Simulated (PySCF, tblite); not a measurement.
**C₄H₁₀SSi: geometry, infrared bands and NMR shifts**

Aim: predict the infrared bands and NMR shifts of C₄H₁₀SSi (`CCS[C@H]1C[SiH2]1`).

Programs: tblite 0.8.0 and PySCF 2.14.0, with density-fitted response routines of our own. Each step states its level of theory. These are calculated values for one molecule in the gas phase, unless marked as measured. Atoms are numbered from 0 throughout.

## 1. The molecule as given

16 atoms, charge 0, multiplicity 1; geometry from: force field or distance geometry start.

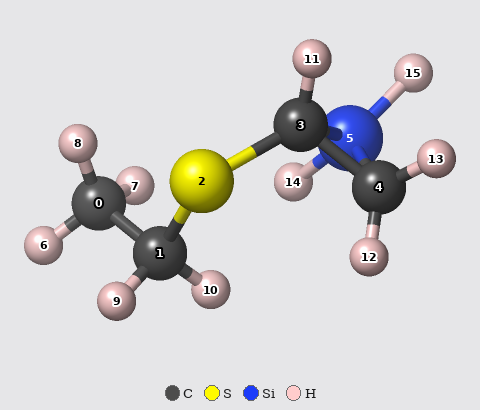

As it starts; carbon dark grey, sulfur yellow, silicon blue, hydrogen pink, atoms numbered.

## 2. Geometry optimisation with GFN2-xTB

Job settings and geometry (Å):

```
{"job": {"kind": "relax", "xc": "GFN2-xTB", "basis": "xTB"}, "charge": 0, "multiplicity": 1}
C      2.326300     0.405300     0.405600
C      1.405000    -0.786400     0.646600
S      0.382100    -1.033900    -0.782200
C     -1.171600    -0.112500    -0.782900
C     -2.152100    -0.656800     0.271200
Si    -1.595100     1.071700     0.582200
H      3.307400     0.187000     0.842200
H      1.894200     1.312200     0.906300
H      2.381100     0.557900    -0.698600
H      2.097400    -1.669300     0.717000
H      0.843600    -0.679600     1.607600
H     -1.592500     0.208000    -1.757100
H     -1.846600    -1.495900     0.908200
H     -3.170500    -0.768800    -0.161100
H     -0.474400     1.386100     1.462800
H     -2.641900     2.083900     0.355800
```

Run with:

```
$ OMP_NUM_THREADS=1 python probes_run.py task.json out
```

One launch serves the whole session: the jobs run in the order shown.

**Question.** This job is followed by: GFN2-xTB harmonic vibrations, gas phase; GIAO PBE0/pcSseg-1 NMR shielding, non-relativistic, gas phase. What will the session give for the following? strongest single infrared mode (GFN2-xTB); zero-point energy (GFN2-xTB); 13C shifts against TMS (PBE0/pcSseg-1); 1H shifts against TMS (PBE0/pcSseg-1, means over atoms taken as alike); 33S shifts against CS2 (PBE0/pcSseg-1); 29Si shifts against TMS (PBE0/pcSseg-1).

As calculated:

```
                                                              quantity                                               value
                             strongest single infrared mode (GFN2-xTB)                               2370 cm⁻¹, 331 km/mol
                                          zero-point energy (GFN2-xTB)                                       78.6 kcal/mol
                                13C shifts against TMS (PBE0/pcSseg-1)                           30.0, 17.0, 14.3, 6.1 ppm
1H shifts against TMS (PBE0/pcSseg-1, means over atoms taken as alike)  2.93, 2.72, 2.16, 1.78, 1.69, 1.36, 1.23, 0.50 ppm
                                33S shifts against CS2 (PBE0/pcSseg-1)                                              38 ppm
                               29Si shifts against TMS (PBE0/pcSseg-1)                                          -141.1 ppm
```

What this shows: Over 98 steps the energy fell by 0.679 eV; of the close pairs, C1–S2 changed most, 1.775 to 1.826 Å. All 42 modes are real, so the xTB geometry is a minimum. The strongest single mode, at 2370 cm⁻¹, moves mainly H15. GFN2-xTB is a fitted tight-binding method: band positions and strengths are rough. Its intensities can rank the bands wrongly. At PBE0/pcSseg-1: The largest span, 284 ppm, is at Si5, where the paramagnetic term is -391 ppm.

Wall times with 16 atoms in the input: PBE0/pcSseg-1 NMR shielding in PySCF, 41 s, on one thread of Arm Neoverse N1. The hosts were shared with other jobs.
